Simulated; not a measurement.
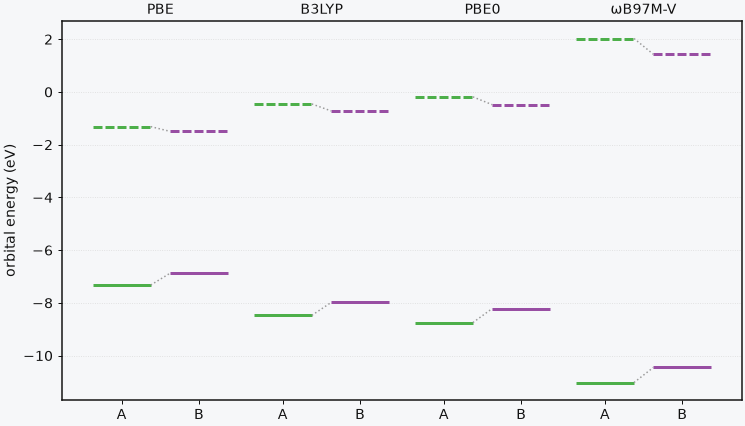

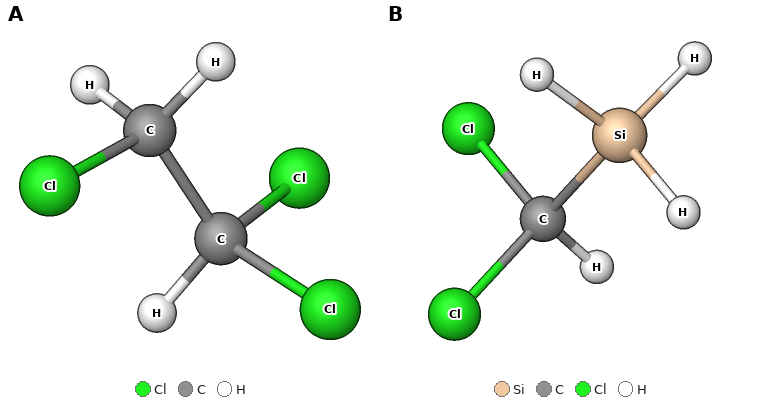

One change: A, C₂H₃Cl₃ (SMILES ClCC(Cl)Cl), becomes B, CH₄Cl₂Si (SMILES [SiH3]C(Cl)Cl). CH₂Cl (bound through C) on C is replaced by SiH₃. HOMO (solid) and LUMO (dashed) computed in def2-TZVPP at PBE0-D4/def2-TZVP geometries, both minima by their frequencies, gas phase. Empty levels above zero depend strongly on the basis.

> What does the change do to HOMO and LUMO?

PBE: the HOMO rises by 0.45 eV, the LUMO falls by 0.18 eV, and the separation goes from 6.01 to 5.38 eV. B3LYP: the HOMO rises by 0.49 eV, the LUMO falls by 0.26 eV, and the separation goes from 8.02 to 7.26 eV. PBE0: the HOMO rises by 0.53 eV, the LUMO falls by 0.30 eV, and the separation goes from 8.56 to 7.73 eV. ωB97M-V: the HOMO rises by 0.57 eV, the LUMO falls by 0.60 eV, and the separation goes from 13.05 to 11.88 eV.

> Do the functionals agree on the effect?

They agree on the direction for both levels; the HOMO shift lies between 0.45 and 0.57 eV and the LUMO shift between −0.60 and −0.18 eV, while the separations themselves differ by up to 7.0 eV between functionals.

Known limits of this run: one conformer of each flexible molecule.
